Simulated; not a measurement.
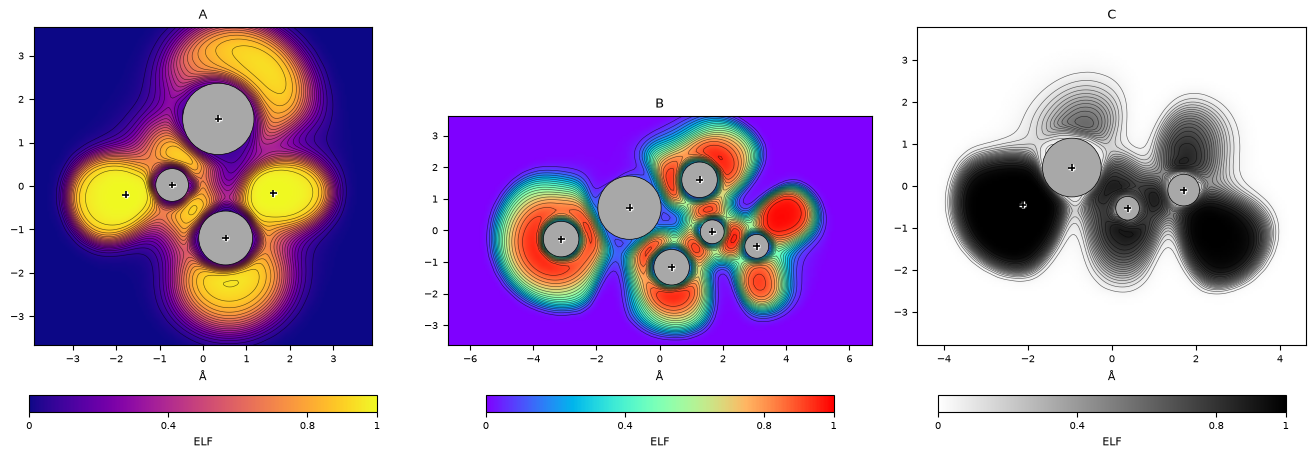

The electron localisation function of 3 systems, each on a plane through atoms (crosses mark nuclei in the plane; grey discs cover the cores).

Method: isolated molecule in a Gaussian basis; Kohn-Sham density functional theory, functional PBE0.

System 1: CH5FOSi (SMILES CO[SiH2]F), the plane of atoms C1, O3 and Si4. Geometry: PBE0-D3(BJ)/def2-SVP.

```xyz
9

C    -1.0270    0.7573    0.5543
F     0.4790    0.4111   -2.4863
O    -1.1891   -0.1884   -0.4699
Si   -0.0032   -0.7494   -1.4596
H    -0.1165    0.5703    1.1528
H    -1.8952    0.7020    1.2276
H    -0.9692    1.7818    0.1490
H    -0.5909   -1.8566   -2.2458
H     1.2003   -1.1318   -0.6700
```

System 2: CH2GeP (doublet), the molecular plane. Geometry: PBE0-D3(BJ)/def2-SVP.

| atom | x (Å) | y (Å) | z (Å) |
| --- | --- | --- | --- |
| C | -0.6606 | -0.1145 | -2.3827 |
| Ge | 0.6749 | -0.9831 | -1.4300 |
| P | -1.3059 | 0.8949 | -1.1284 |
| H | -0.3265 | 0.3632 | -0.1235 |
| H | -1.0475 | -0.1195 | -3.4044 |

System 3: C4H6CrS4 (SMILES CC1[S][Cr+]2([S]C(C)=[S]->2)<-[S]=1) (charge +1, quartet), the plane of atoms S6, Cr5 and S7. Geometry: PBE0-D3(BJ)/def2-SVP; ⟨S²⟩ = 3.97, above the pure value of 3.75.

```xyz
15

C    -2.5018    0.2506   -0.0656
C    -3.8406   -0.3802   -0.0483
C     2.4250    0.1139   -0.2201
C     3.7638   -0.5155   -0.1741
Cr   -0.0064    1.3453   -0.1537
S    -1.3772   -0.1185   -1.2929
S    -2.0029    1.3197    1.1489
S     1.2721   -0.1903    0.9987
S     1.9847    1.1851   -1.4553
H    -4.5500    0.2103    0.5469
H    -3.7418   -1.3754    0.4234
H    -4.2217   -0.5380   -1.0678
H     4.2189   -0.5487   -1.1734
H     3.7180   -1.5209    0.2689
H     4.4121    0.1021    0.4745
```

Question: Which map belongs to which system?

Answer: Panel A is system 2, CH2GeP: the plane holds C, Ge, P and H. C–P (1.73 Å): the ELF peaks at about 0.90 between the atoms, as expected for a covalent bond. Panel B is system 3, C4H6CrS4: the plane holds C, Cr and S. C–C (1.48 Å): the ELF peaks at about 0.95 between the atoms; a shared electron pair. Panel C is system 1, CH5FOSi: the plane holds C, O, Si and H. C–O (1.40 Å): the ELF peaks at about 0.85 between the atoms; a shared but strongly polarised pair.

Run times: 3 timed runs behind this (inputs of 5 to 15 atoms) took 1.9 to 13 s of wall time each, on 1 to 8 threads of various AMD EPYC and Intel Xeon processors. Launch command of the longest: `dft run input.yaml --threads 8 --pin off --max-ram 13920MiB --events-out events.jsonl --progress --plain --runs-dir runs`. The hosts were shared, so the times are rough. The program was a development build.
